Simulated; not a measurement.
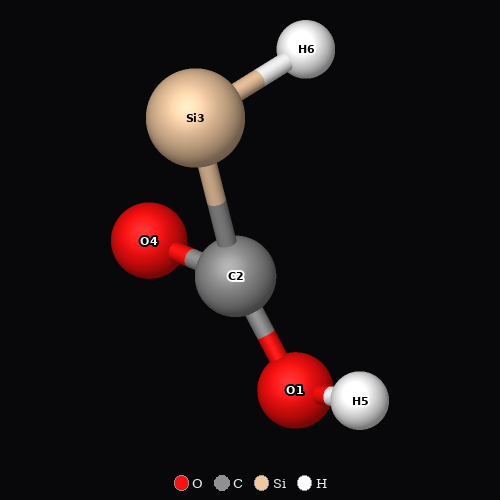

The system is CH₂O₂Si (SMILES OC1=[SiH]O1) with the probe H2; the picture shows it without the atoms that are moved over the map. 
- The probe is moved over a plane parallel to the molecule's main plane, 2.11 Å above it.
- Coordinates scanned: (1) x of the probe's H atom; (2) y of the probe's H atom.
- Nothing is relaxed (molecule and probe rigid, the probe upright with H nearest the plane).
- Grid: 19 × 19 points.
- Points are written as (first, second).
- Energies: meV, counted from the lowest grid point.
- The calculation used RKS PBE-D4/def2-SVPD.

Range: x of the probe's H atom from −2.97 to 2.97 Å; y of the probe's H atom from −2.97 to 2.97 Å.

### What landscape does the calculation give?

The lowest grid point is at (−0.99 Å, −2.31 Å). The energy also falls towards the edge at (−2.97 Å, 2.97 Å) (23 meV above the lowest) and (2.97 Å, 1.98 Å) (28 meV above the lowest), where a further well may lie outside the range. A higher local minimum lies near (0.00 Å, 2.64 Å) (15 meV above the lowest at that grid point). The highest grid point, (−1.65 Å, 0.66 Å), lies 290 meV above the lowest. Fitted over the points near the minimum, the curvatures are about 0.0099 and 0.064 eV/Å² along the soft and the stiff direction.

```tsv
y of the probe's H atom ↓, x of the probe's H atom →	−2.97	−2.31	−1.65	−0.99	−0.33	0.33	0.99	1.65	2.31	2.97
2.97	23	24	25	21	17	18	22	27	29	32
2.31	33	52	58	43	23	17	25	32	31	28
1.65	73	134	153	114	63	43	53	57	42	28
0.99	126	233	267	206	129	100	107	92	54	27
0.33	131	238	273	225	168	145	138	98	46	20
−0.33	81	140	159	150	152	141	108	62	25	13
−0.99	33	49	51	60	87	86	51	21	10	13
−1.65	17	12	7	10	25	26	12	7	11	19
−2.31	21	12	4	0	1	2	4	11	19	27
−2.97	30	23	16	10	7	8	13	21	28	34
```

The table holds every second grid line.

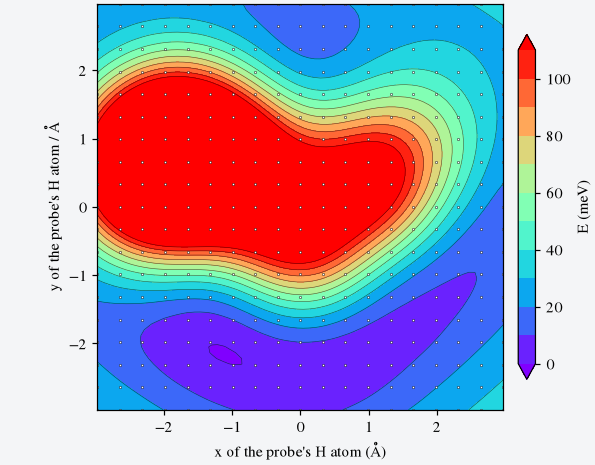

Drawn: filled contours, dots at the grid points, one colour for all values above the top of the scale. Between grid points the surface is interpolated.

Time for the 361 points that were run: 35 min on 1 thread of Arm Neoverse N1 (shared host).
